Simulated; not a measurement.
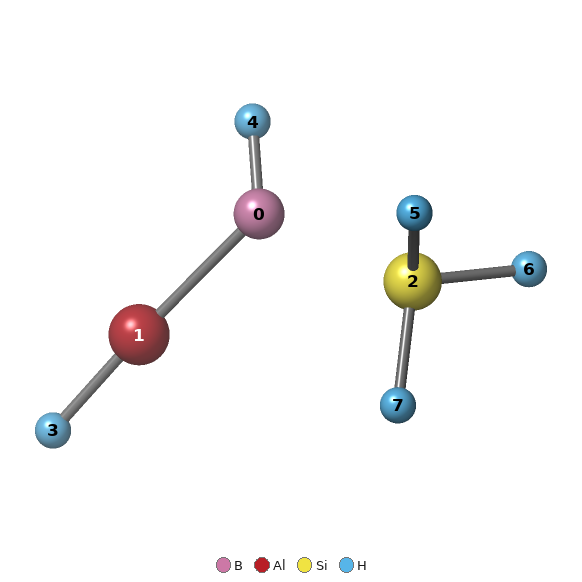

Starting geometry of the run. Atoms are numbered from 0, in the order of the input.

Input:

```yaml
crystal:
  periodic: [false, false, false]
  atoms:
    - {symbol: B, position_ang: [0.014374, 0.940026, -0.638839]}
    - {symbol: Al, position_ang: [-1.865304, 0.616608, -1.326628]}
    - {symbol: Si, position_ang: [0.851245, -0.753647, 0.929572]}
    - {symbol: H, position_ang: [-3.277300, 0.297878, -1.790395]}
    - {symbol: H, position_ang: [0.610529, 1.861361, -0.982699]}
    - {symbol: H, position_ang: [1.193114, -0.146865, 2.248793]}
    - {symbol: H, position_ang: [2.088349, -1.406000, 0.410616]}
    - {symbol: H, position_ang: [-0.149521, -1.829332, 1.179334]}
basis:
  gaussian: {orbitals: def2-SVP}
magnetization: {spin_polarized: true, initial_magnetization: 1}
hamiltonian: {xc: pbe, dispersion: d4}
relax: {f_tol: 0.03, max_steps: 250}
```

Command:

```sh
dft run in.yaml --threads 2 --pin off --events-out ev --progress --plain --max-ram 4352MiB
```

Output (its end):

```
mean field -15215.43847882 eV, -559.1570507020 hartree, gradient 2.3e-5 eV, S^2 0.753160; 1 other end points of the search recorded, 0 dependent functions left out
the calculation of the forces begins
reference -15215.43851861 eV, -559.1570521642 hartree; 19, 18 occupied and 56, 57 virtual orbitals, 833 factors
Total energy: -15215.58976186 eV, -559.1626102512 hartree
Atom 0 at     0.361109     1.119906    -0.592426 Å, force     0.003006     0.006017    -0.002783 eV/Å
Atom 1 at    -1.422316     0.243782    -0.856465 Å, force     0.002545     0.000576     0.000793 eV/Å
Atom 2 at     0.686976    -0.422492     0.622781 Å, force     0.002894     0.004935    -0.001958 eV/Å
Atom 3 at    -2.833308    -0.482773    -1.042615 Å, force    -0.000989    -0.000525    -0.000081 eV/Å
Atom 4 at     1.023187     2.073916    -0.925487 Å, force    -0.004687    -0.007405     0.002885 eV/Å
Atom 5 at     0.730621    -0.260736     2.125947 Å, force    -0.000792     0.001516     0.004999 eV/Å
Atom 6 at     1.636548    -1.541582     0.257348 Å, force     0.002780    -0.003618    -0.002538 eV/Å
Atom 7 at    -0.717331    -1.149991     0.440669 Å, force    -0.004758    -0.001496    -0.001316 eV/Å
Dipole moment:    -0.207025    -0.132920    -0.009242 e Å
```

Run time: the run behind this (8 atoms in its input) took 30 s on 2 threads of Arm Neoverse V2. The host was shared with other jobs. The program was a development build.
